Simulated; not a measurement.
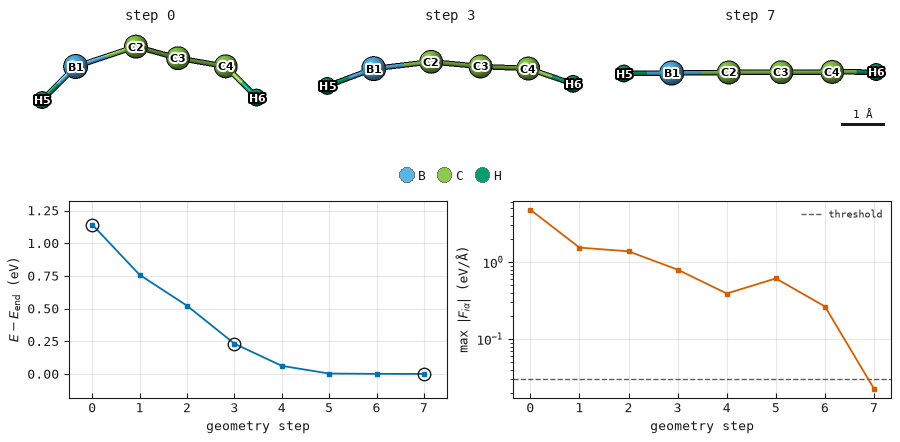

Frames of a relaxation of C3H2B (charge +1), marked on the history of the run. A ball-and-stick model, seen at a tilt.



These are results of RKS PBE-D4/def2-SVP, not measurements. Settings: force threshold 0.03 eV/Å; at most 250 steps.

### Describe the path.

The energy falls by 1.142 eV in 7 geometry steps. The largest force component goes from 4.8 to 0.023 eV/Å. H6 moves most after the best rigid fit: 0.84 Å. By element the largest moves are H 0.84 Å, C 0.69 Å, B 0.20 Å. Among the contacts that change: B1–C2 1.501 → 1.422 Å, C3–C4 1.331 → 1.268 Å, C2–C3 1.257 → 1.308 Å, B1–H5 1.150 → 1.191 Å. Bond angles that change, for instance: C3–C4–H6 120.5° → 179.6°, B1–C2–C3 136.0° → 179.8°, C2–B1–H5 152.0° → 180.0°. From step 0 to 3: H6 moves most (0.53 Å), energy −0.910 eV. From step 3 to 7: H6 moves most (0.35 Å), energy −0.232 eV.

```tsv
step	E − E(0), eV	largest force component, eV/Å
0	0.0000	4.8115
1	-0.3839	1.5498
2	-0.6199	1.3845
3	-0.9102	0.8009
4	-1.0800	0.3921
5	-1.1389	0.6159
6	-1.1412	0.2658
7	-1.1419	0.0226
```

The run behind this (6 atoms in its input) took 31 s of wall time on 2 threads of Arm Neoverse V1. Launch command: `dft run in.yaml --threads 2 --pin off --events-out ev --progress --plain --max-ram 4352MiB`. The host was shared, and the program was a development build.
